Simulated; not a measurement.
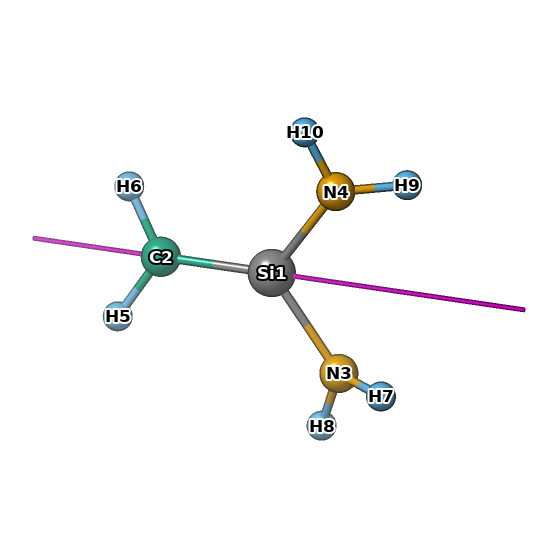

A line through the centre of mass is drawn in. Atoms fade into the background with distance from the viewer. The geometry was computed by an optimisation with PBE0-D4/def2-TZVP.

Q: Is the line a proper rotation axis of the structure, and of what order?

A: Yes, a C2 axis. A turn by 180° leaves Si1, C2 in place and moves N3 ↔ N4; H5 ↔ H6; H7 ↔ H9; H8 ↔ H10. The point group is C2.

The PBE0-D4/def2-TZVP relaxation behind this (10 atoms in its input) needed 12 s of wall time on 4 threads of Arm Neoverse V1. The host was shared, so the time is rough. The program was a development build.
